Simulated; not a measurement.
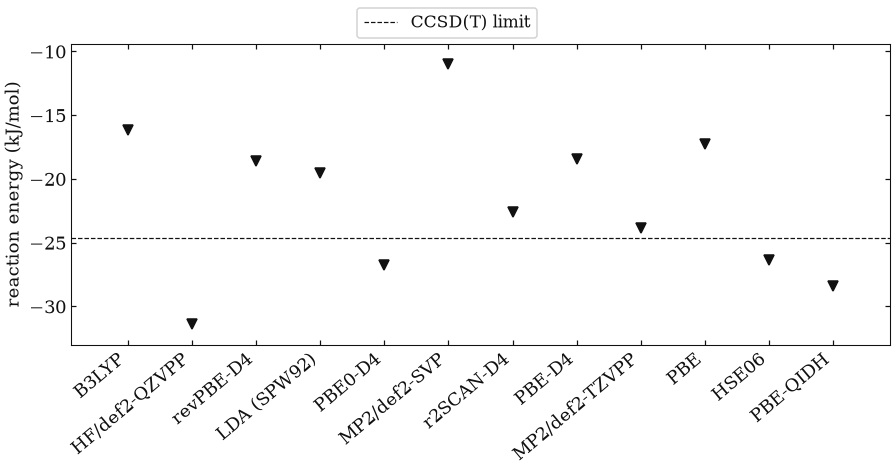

Electronic reaction energy of C₂H₅FMg (C[CH2][Mg][F]) + HCl (Cl) → C₂H₅ClMg (C[CH2][Mg][Cl]) + HF (F) (SMILES in brackets) at several levels (functionals in def2-TZVPP unless a basis is named), isolated molecules at PBE0-D4 triple-zeta geometries, minima by their frequencies, no zero-point or thermal terms. The line is frozen-core CCSD(T) at the basis limit (MP2 extrapolated from triple and quadruple zeta, plus CCSD(T) less MP2 in a smaller set). PBE-QIDH holds a correlation term that converges slowly with the basis, so part of the distance to the limit is basis error. No dispersion term is added to B3LYP, PBE, HSE06 and PBE-QIDH. The distance of MP2/def2-SVP and MP2/def2-TZVPP to the limit includes basis error.

What range do the values span, the line included?

Answer. From −31.4 kJ/mol (HF/def2-QZVPP) to −11.0 kJ/mol (MP2/def2-SVP).

What do zero-point energy and temperature add?

Answer. Zero-point change 5.2 kJ/mol; at 298.15 K and 1 bar the CCSD(T) limit plus thermal terms gives an enthalpy of reaction of −18.8 and a free energy of −18.6 kJ/mol (harmonic PBE0-D4 modes, ideal gas).

Known limits of this run: outer-core shells are correlated without core-valence functions, which makes the correlated values less sure; one conformer of each flexible molecule.
